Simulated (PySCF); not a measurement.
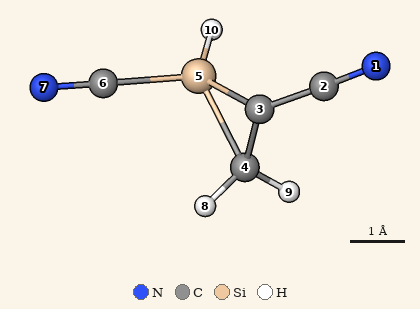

The structure (ball-and-stick view, seen at a tilt; atoms are numbered from 1 in the order of the input).

# Run report: C4H3N2Si, EPR calculation

- system: C4H3N2Si, multiplicity 2
- method: UKS B3LYP, pcH-1 on C H N Si, non-relativistic, mean-field spin-orbit, GIAO (PySCF 2.14.0)

It belongs to a series of runs on one base structure; here: H removed from sp3 C.

Input:
```
{"job": {"kind": "epr", "basis": "pcH-1"}, "charge": 0, "multiplicity": 2}
N     -2.898907     1.706429    -0.252304
C     -1.919383     1.087687    -0.280595
C     -0.725892     0.438466    -0.407372
C     -0.462047    -1.013584    -0.329876
Si     0.681457     0.145933     0.752964
C      2.349605     0.254220    -0.046187
N      3.391707     0.313981    -0.517905
H      0.121547    -1.447813    -1.133964
H     -1.260966    -1.672297    -0.008085
H      0.731761     0.191631     2.200796
```

The first line tells a small driver script what to run in PySCF; the rest is the geometry in Å.

Run as:
```bash
OMP_NUM_THREADS=1 python <driver script> task.json out
```

The program's output:
```
UKS, coarse grid
  cycle   1  E = -553.02532182  |g| = 4.28e-01
  cycle   2  E = -552.64144521  |g| = 9.87e-01
  cycle   3  E = -553.11697148  |g| = 1.44e-01
  cycle   4  E = -553.12507404  |g| = 6.21e-02
  cycle   5  E = -553.12718434  |g| = 2.11e-02
  cycle   6  E = -553.12742614  |g| = 1.18e-02
  cycle   7  E = -553.12750174  |g| = 6.50e-03
  cycle   8  E = -553.12754007  |g| = 1.96e-03
  cycle   9  E = -553.12754485  |g| = 8.92e-04
UKS, final grid
  cycle   1  E = -553.12753067  |g| = 1.10e-03
  cycle   2  E = -553.12752934  |g| = 2.10e-03
  cycle   3  E = -553.12753144  |g| = 5.59e-04
  cycle   4  E = -553.12753159  |g| = 1.43e-04
  cycle   5  E = -553.12753164  |g| = 1.24e-04
  cycle   6  E = -553.12753166  |g| = 4.17e-05
  cycle   7  E = -553.12753166  |g| = 1.63e-05
E = -553.12753166 Eh   <S^2> = 0.7633 (exact 0.7500)
g shifts (ppm)      1          2          3
  rmc          -168       -168       -168
  gc             11         23         20
  oz_so         539       1043       3312
  total         381        897       3164
hyperfine (MHz)  atom isotope    a_iso     a_fc   dipolar eigenvalues
    0   14N       8.02       8.01    -16.64    -12.86     29.50
    1   13C     -46.65     -46.67    -18.83     -1.17     20.01
    2   13C     165.51     165.55    -56.48    -54.34    110.82
    3   13C     -23.93     -23.94     -6.70     -3.07      9.77
    4  29Si      17.41      17.31    -23.02     10.34     12.69
    5   13C      10.28      10.28     -1.44     -0.52      1.95
    6   14N       0.21       0.21     -0.90     -0.27      1.18
    7    1H     123.23     123.22     -6.26     -3.70      9.95
    8    1H      38.30      38.30     -5.00     -1.18      6.18
    9    1H      -2.53      -2.53     -3.36     -0.72      4.08
```

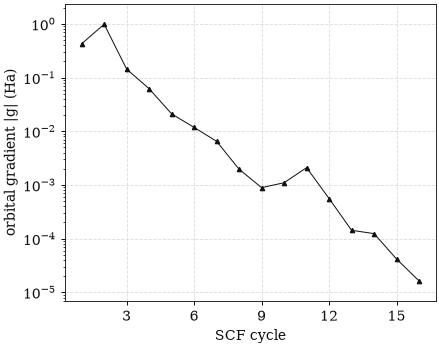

Convergence of the self-consistent field: orbital gradient |g| against the SCF cycle. All cycles printed in the log are drawn one after another.

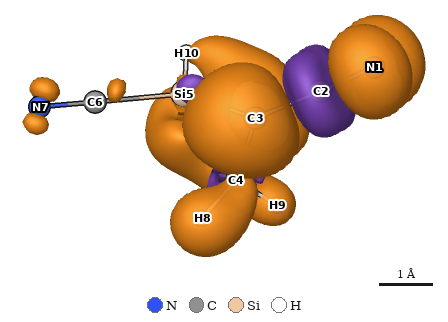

Isosurfaces of the spin density (α minus β) at +0.01 (orange) and −0.01 e/Å³ (purple), seen face on. The unpaired spin (1 electron) lies mostly on C3 (about 0.5), N1 (about 0.3), Si5 (about 0.1) and C4 (about 0.1), in electrons by Hirshfeld's partition.

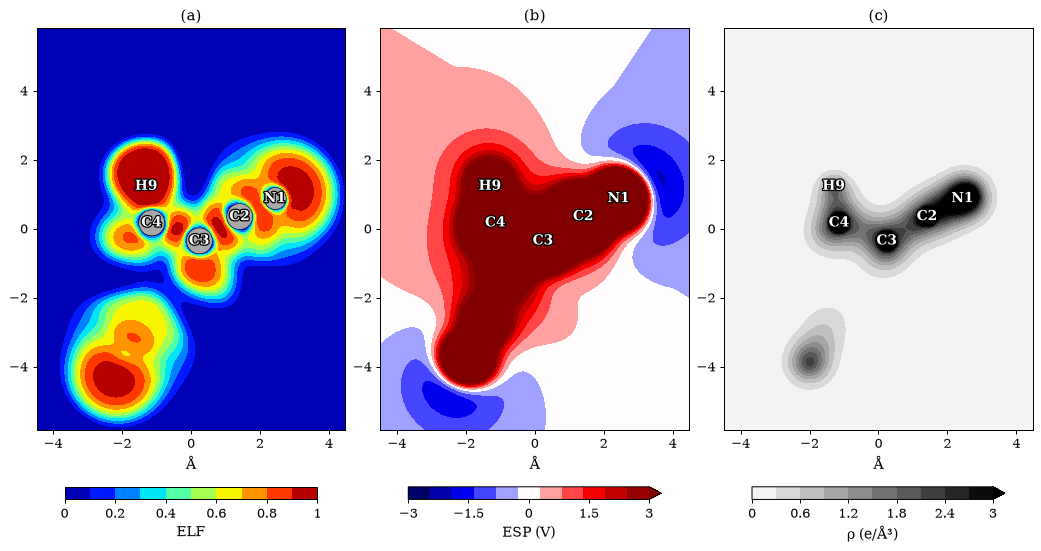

(a) electron localisation function; (b) electrostatic potential; (c) electron density on the plane of atoms C2, C3 and C4. Grey discs, where drawn, cover atomic cores. C–H (1.08 Å): ρ is about 2 e/Å³ halfway; the ELF climbs to about 1 towards the hydrogen, as it does in any bond to H (a covalent bond by its length).

Results in brief:

```csv
quantity,value
outcome,converged
total energy,−553.127532 hartree
⟨S²⟩,0.763
isotropic g,2.0038
hardware,"1 CPU thread, shared host"
wall time,47 s
peak memory,0.73 GiB
```

Hardware: one thread of Arm Neoverse V1. The machine was shared with other jobs.
